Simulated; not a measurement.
# Atoms in SiC

SiC in the hexagonal space group P6₃mc, a = 3.094 Å and c = 10.129 Å. The picture shows the structure after relaxing cell and atoms with PBE.

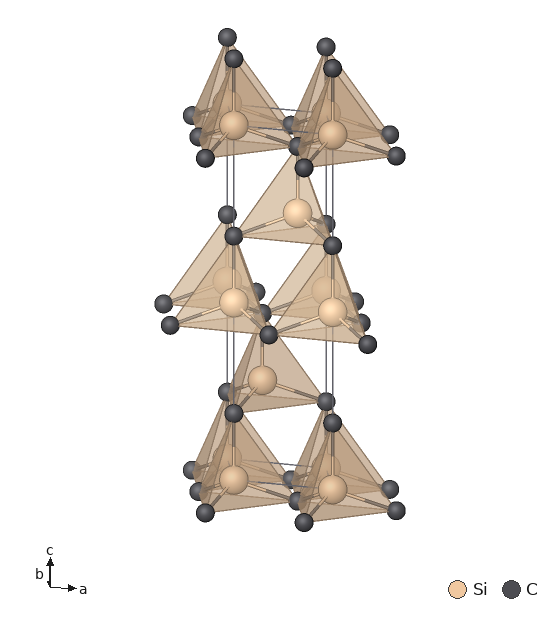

The Si atoms sit inside the shaded polyhedra. The frame is the conventional cell. Atoms beyond the cell are drawn where they complete the neighbours of those inside.

Each Si has four C neighbours, 1.89–1.90 Å away, at the corners of a regular tetrahedron. The SiC₄ tetrahedra share corners with one another. Each C is bound to four Si. Taken together, the bonds run through the whole crystal in three dimensions.

The conventional cell holds 4 formula units in 84.0 Å³, which makes a density of 3.17 g/cm³. The structure was constructed for the calculation and doesn't come from an experiment.

Measured cost: 10 s on 4 threads of Arm Neoverse V1, shared host (cell relaxation, PBE, SiC, 8 atoms, k-mesh 10×10×3, cutoff 420 eV).
